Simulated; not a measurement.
# C2H5FGeO2: what the fields show

The calculation's input:

```
crystal:
  periodic: [false, false, false]
  atoms:
    - { symbol: C, position_ang: [-2.1074, 0.1305, -0.5611] }
    - { symbol: C, position_ang: [-0.8767, -0.1212, -0.4011] }
    - { symbol: O, position_ang: [-0.3442, -1.1547, -1.1599] }
    - { symbol: O, position_ang: [-0.0536, 0.6336, 0.5202] }
    - { symbol: Ge, position_ang: [1.6353, 0.3306, 0.8499] }
    - { symbol: F, position_ang: [2.1826, 1.4935, 2.0835] }
    - { symbol: H, position_ang: [-2.59, 0.9776, -0.0038] }
    - { symbol: H, position_ang: [-2.7178, -0.3643, -1.2876] }
    - { symbol: H, position_ang: [0.6622, -1.4127, -1.0198] }
    - { symbol: H, position_ang: [-0.01101, 1.5439, 0.90703] }
    - { symbol: H, position_ang: [1.8202, -1.1083, 1.4101] }
basis:
  gaussian: { orbitals: def2-SVP }
hamiltonian:
  xc: b3lyp
  dispersion: d4
relax:
  f_tol: 0.02
  max_steps: 50
output:
  orbitals: {}
```

Command:

```sh
dft run input.yaml --threads 2 --pin off --max-ram 3072MiB --backend cpu --events-out ev --progress --plain --runs-dir out
```

The fields are those of the run's last geometry, not of the input's.

The calculation used an electronic-structure code, RKS B3LYP-D4/def2-SVP.

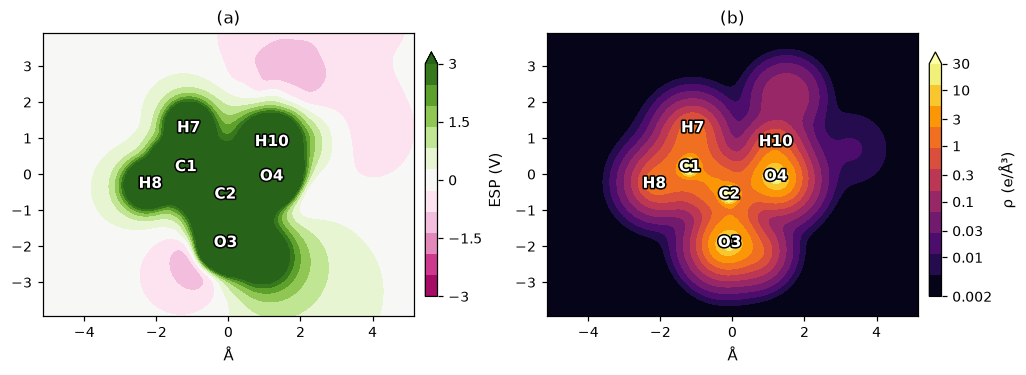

Figure 1. (a) molecular electrostatic potential; (b) electron density on the plane of atoms C1, C2 and O3.

Question: What do the fields say about this system?

Answer: The plane passes through C, O and H nuclei. C–C (1.34 Å): ρ at the midpoint is about 2.3 e/Å³. C–O (1.34 Å): ρ is about 2.5 e/Å³ halfway. O–H (0.98 Å): ρ is about 3.7 e/Å³ halfway. C–O (1.38 Å): the density is about 2.2 e/Å³ at the midpoint, with its minimum of 1.8 e/Å³ about 0.5 Å from C. C–H (1.09 Å): ρ at the midpoint is about 1.9 e/Å³. In this plane, outside the dense part of the molecule, the potential is most negative (−1.2 V) near O3.

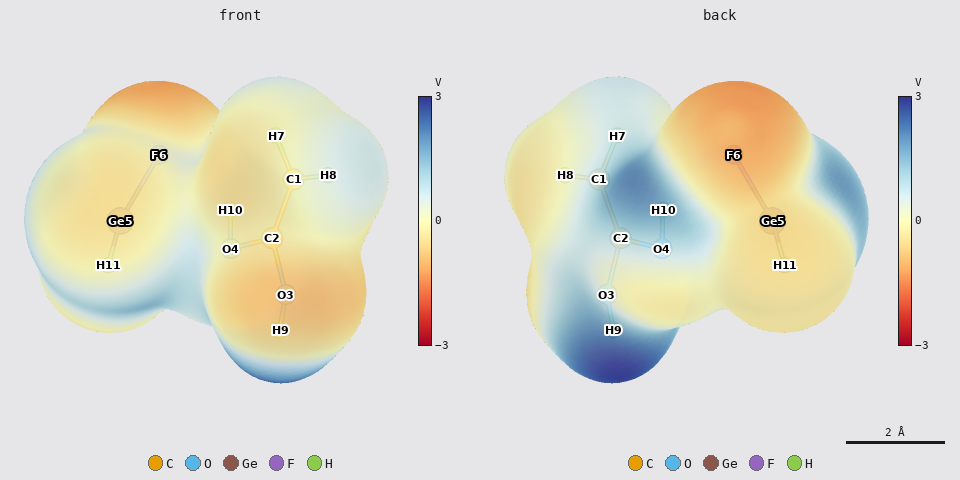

Figure 2. The electrostatic potential painted on the density surface at 0.002 e/bohr³, seen from the front and from behind; the colour scale runs from red (negative) to blue (positive).

Question: Where is the surface potential most negative and most positive?

Answer: The most negative region (about −1.3 V, or −30 kcal/mol for a unit charge) lies over F6, the most positive (about +2.9 V, or +67 kcal/mol for a unit charge) over H9.

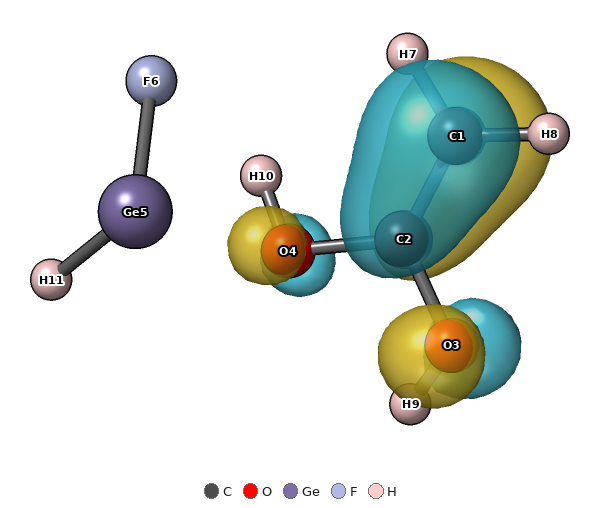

Figure 3. The HOMO−1 at ±0.15 Å⁻³ᐟ² (yellow and cyan are the two phases), seen across its widest extent.

Question: What is the character of this orbital?

Answer: It lies mainly on C1 (about 45 %), C2 (about 25 %), O3 (about 15 %) and O4 (about 5 %). Its energy is −6.68 eV.

The B3LYP-D4/def2-SVP relaxation behind this (11 atoms in its input) took 60 s (wall time) on 2 threads of Intel Xeon Platinum 8488C (Sapphire Rapids), with a peak memory of 0.36 GiB. The host was shared with other jobs. The program was a development build.
